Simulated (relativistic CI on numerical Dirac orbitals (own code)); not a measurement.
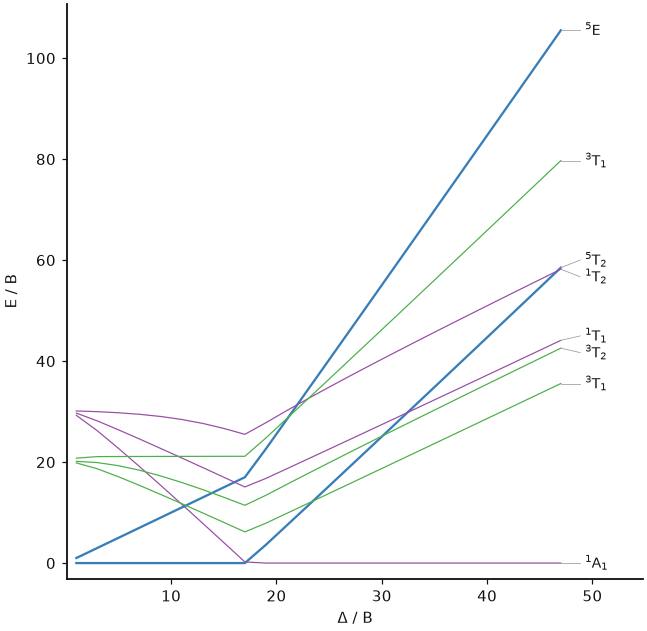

Energies of the terms of d⁶ in an octahedral field as Δ is swept, with B = 440 cm⁻¹, C = 1,770 cm⁻¹. Parametric ligand-field model of a d shell (Racah B and C, crystal field, no spin-orbit coupling), computed by exact diagonalisation. Parity subscripts are left off.

**Describe the ground state along the sweep.**

The ground state changes: ⁵T₂ from Δ/B = 1.00, then ¹A₁ from Δ/B = 19.0. This is a change of spin, from S = 2.0 to S = 0.0, between Δ/B = 17.0 and Δ/B = 19.0. At Δ/B = 19.0 the lowest spin-allowed transitions from ¹A₁ go to ¹T₁ at 7,380 cm⁻¹ (1360 nm), ¹T₂ at 12,200 cm⁻¹ (818 nm) and ¹E at 15,600 cm⁻¹ (640 nm).
